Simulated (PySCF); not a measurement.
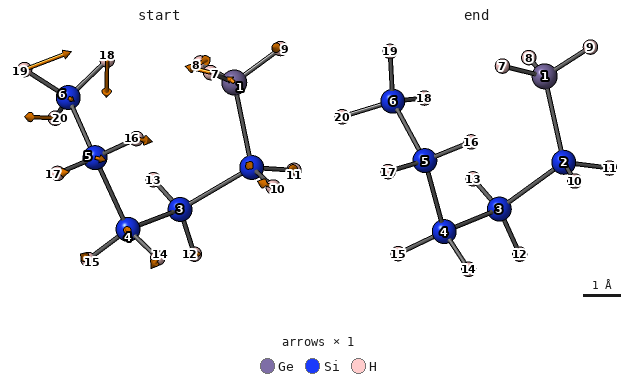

The structure of GeSi5H14 before (left) and after (right) a relaxation, at one scale. The orange arrows give the displacements, at their true length.

Style: ball-and-stick. Shown at a tilt.

The start comes from GFN2-xTB. Its atoms were then displaced at random by about 0.03 Å.

The calculation used PySCF, PBE0-D3(BJ)/def2-SVP geometry optimisation, gas phase. 

Q: Describe what moved and what it gained.

A: The largest moves after the best rigid fit, 1.39 Å, are those of H18 and H19. By element the largest moves are H 1.39 Å, Si 0.34 Å, Ge 0.27 Å. Among the contacts that change: Si3–Si4 2.461 → 2.346 Å, Si4–H14 1.386 → 1.497 Å, Ge1–H7 1.437 → 1.540 Å, Si5–Si6 2.290 → 2.347 Å. Bond angles that change, for instance: Si4–Si5–Si6 117.4° → 108.3°, Si5–Si4–H14 116.7° → 110.5°, Si3–Si2–H11 115.6° → 109.8°. Among other motions, groups turn about Si5–Si6 by about 50°. Over 22 geometry steps the energy falls by 61.5 kJ/mol.

Time and hardware: the PBE0-D3(BJ)/def2-SVP geometry optimisation behind this (20 atoms in its input) needed 6.9 min on 2 threads of Intel Xeon Platinum 8259CL, with a peak memory of 1.1 GiB. The host was shared, so the time is rough.
